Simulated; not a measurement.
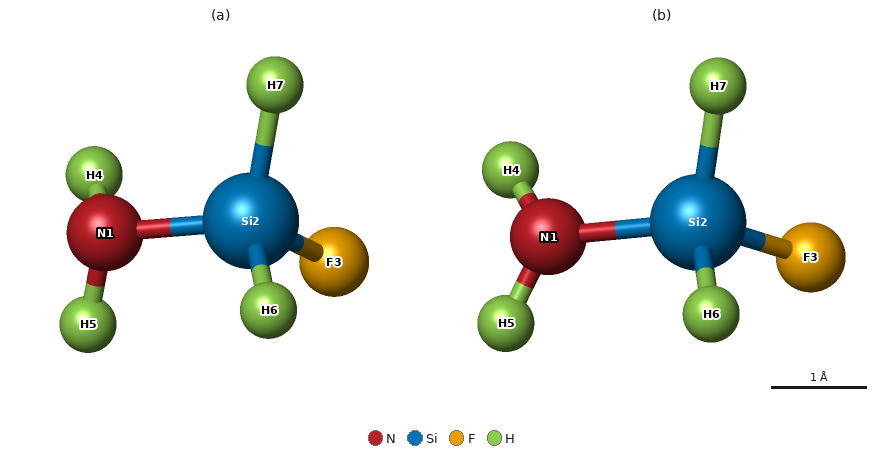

The structure of SiNH₄F before (left) and after (right) a relaxation, at one scale.

The picture is a ball-and-stick view, seen at a tilt.

The run was meant to prepare an end point of a later path (inversion) calculation, from a guessed geometry; whether the relaxed structure still is that end point isn't judged here.

Computed with RKS LDA/def2-SVP. (no spin polarisation; force threshold 0.015 eV/Å; at most 40 steps)

**Summarise the run.**

The atom that moves furthest after the best rigid fit is F3 (0.41 Å). By element the largest moves are F 0.41 Å, H 0.27 Å, N 0.13 Å, Si 0.09 Å. Near-neighbour distances that change, for instance: N1–Si2 1.636 → 1.703 Å, Si2–F3 1.599 → 1.629 Å, N1–H4 0.998 → 1.023 Å, Si2–H6 1.486 → 1.499 Å. Bond angles that change, for instance: Si2–N1–H4 109.1° → 121.7°, Si2–N1–H5 110.1° → 121.6°, N1–Si2–F3 103.0° → 114.5°. Over 5 geometry steps the energy falls by 38.1 kJ/mol. The largest force component goes from 2.3 to 0.013 eV/Å. The run took 7.7 s on 1 thread of Arm Neoverse V1, with other jobs on the host, peak memory 0.13 GiB.
